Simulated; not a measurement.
## Electronic structure of Nb2S2N (slab) in real space

Input

```
crystal:
  lattice:
    - [3.1307458962, 0.0, 0.0]
    - [-1.5653729481, 2.7113054789, 0.0]
    - [0.0, 0.0, 29.364624988]
  atoms:
    - { symbol: Nb, position: [0.3333333333, 0.6666666667, 0.2988521884] }
    - { symbol: Nb, position: [0.6666666667, 0.3333333333, 0.2096614568] }
    - { symbol: "N", position: [0.0, 0.0, 0.2542568226] }
    - { symbol: S, position: [0.0, 0.0, 0.3552680308] }
    - { symbol: S, position: [0.0, 0.0, 0.1532456145] }
    - { symbol: Nb, position: [0.3333333333, 0.6666666667, 0.621461876] }
    - { symbol: Nb, position: [0.6666666667, 0.3333333333, 0.5322711444] }
    - { symbol: "N", position: [0.0, 0.0, 0.5768665102] }
    - { symbol: S, position: [0.0, 0.0, 0.6778777184] }
    - { symbol: S, position: [0.0, 0.0, 0.4758553021] }
basis:
  ecutwfc: 420
kpoints:
  mp_grid: { grid: [12, 12, 1] }
hamiltonian:
  xc: pbe
  dispersion: d3bj
scf:
  occupations: { method: gaussian, width: 0.1 }
output:
  forces: true
  eigenvalues: true
  write_density: true
  write_potential: true
  elf: true
  volumetric_format: npy
relax:
  adjacent_minimum: "off"
  f_tol: 0.003
  max_steps: 20
  constraints: [{ site: 4 }, { sites: [0, 1, 2, 3, 5, 6, 7, 8, 9], fix: xy }]
efield:
  axis: 3
  dipole_correction: true
  ramp_width: 0.04
```

Launched as:

```sh
dft run input.yaml --threads 1 --pin off --max-ram 3072MiB --backend cpu --events-out ev --progress --plain --runs-dir out
```

The fields are those of the relaxed geometry.

The calculation used an electronic-structure code, DFT PBE+D3(BJ), scalar-relativistic, plane waves, PAW.

In a PAW calculation such maps are meaningful between the atoms, not at the nuclei.

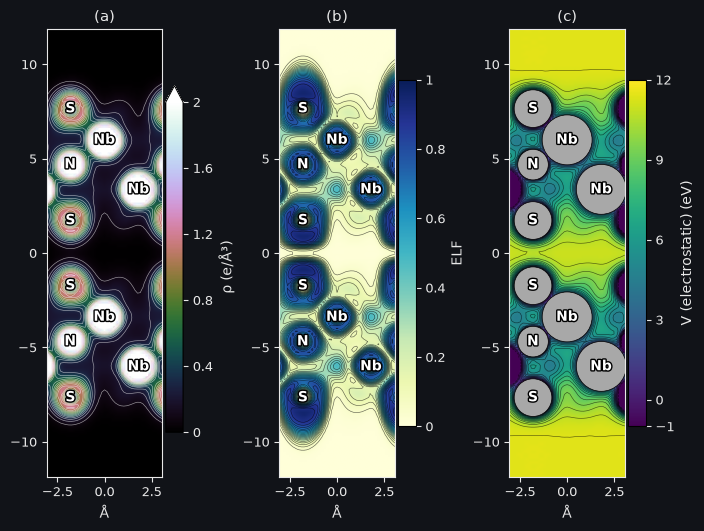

Figure 1. (a) valence electron density; (b) electron localisation function; (c) electrostatic potential energy of an electron on the (110) plane of the calculation cell, a cut from vacuum to vacuum. Grey discs cover the atomic cores in the potential map.

> Read the bonding off the picture.

The plane passes through Nb, N and S nuclei.
Nb–N (2.23 Å): the density is about 0.52 e/Å³ at the midpoint; the ELF peaks at about 0.80 in the valence shell of N, 0.6 Å from its nucleus, and is about 0.20 at the midpoint; no shared electron pair shows on this line.
Nb–S (2.45 Å): ρ is about 0.56 e/Å³ halfway; the ELF peaks at about 0.85 in the valence shell of S, 0.8 Å from its nucleus, and is about 0.45 at the midpoint.
The density dies away to nearly zero in the vacuum.
The features right at Nb lie inside the PAW spheres, where the map follows smoothed inner orbitals and isn't to be read closely.
Outside the cores the potential energy rises away from the atoms and is highest in the vacuum; its zero is arbitrary.

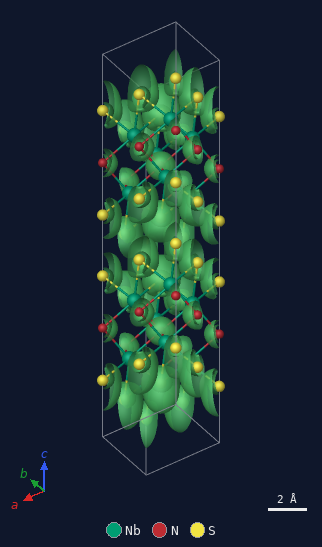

Figure 2. Isosurface of the ELF at 0.75 (green), seen at an oblique angle. Only the valence region is drawn (cores and ρ < 0.01 e/Å³ removed). Sticks mark near contacts.

> What do the ELF domains correspond to?

The ELF exceeds this value in two regions wrapped around N (the valence shell of each) and four regions wrapped around S (the valence shell of each), counted in one cell of 10 atoms. Counts are for one cell; the picture repeats the cell along the surface.

> Does the calculation give a band gap?

It is gapless in this calculation (a metal or semimetal).

The PBE+D3(BJ) relaxation behind this (10 atoms in its input) took 2.6 min on one thread of Intel Xeon Platinum 8259CL (Skylake/Cascade Lake), with a peak memory of 0.62 GiB. The host was shared, so the time is rough. The program was a development build.
